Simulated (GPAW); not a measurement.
# CN in line between two Pd chains: one junction, four ways to compute it

The conductance of CN in line between two Pd chains at zero bias, for electrons of each energy, on one geometry (GPAW), by PBE and DZP basis; PBE and SZP basis; PBE and SZ basis; RPBE and DZP basis. SZ, SZP and DZP are atomic-orbital bases of growing size. The atoms stand where they were built, without relaxation. Both spins are treated alike.

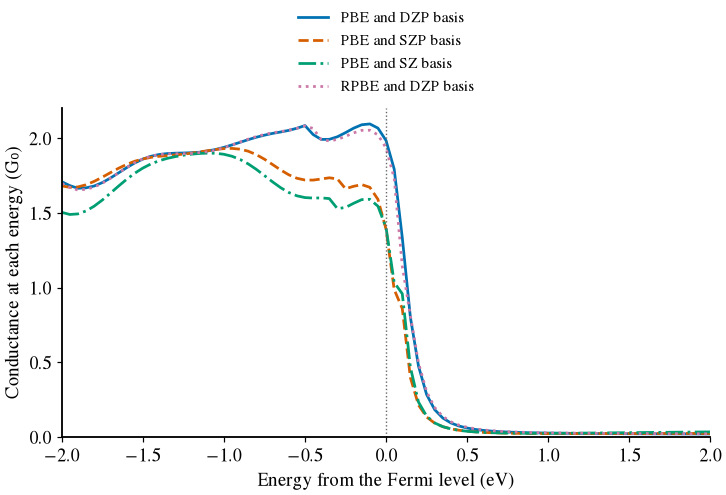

| run | conductance at the Fermi level (G₀ = 2e²/h) |
| --- | --- |
| PBE and DZP basis | 1.98 |
| PBE and SZP basis | 1.39 |
| PBE and SZ basis | 1.40 |
| RPBE and DZP basis | 1.94 |

At the Fermi level the largest conductance, 1.98 G₀ (PBE and DZP basis), is 1.4 times the smallest, 1.39 G₀ (PBE and SZP basis). The largest difference from the first one anywhere in the window is 0.81 G₀.

Measured cost of this study's runs, whether or not they are used above (GPAW, transmission, Pd14CN, 16 atoms, k-mesh 1×1×2, transverse mesh 1×1), all on 1 thread of Arm Neoverse V1, shared host:

| level | basis | wall time |
| --- | --- | --- |
| PBE, LCAO | dzp | 7.6 min |
| PBE, LCAO | szp(dzp) | 5.2 min |
| PBE, LCAO | sz(dzp) | 3.9 min |
| RPBE, LCAO | dzp | 8.1 min |
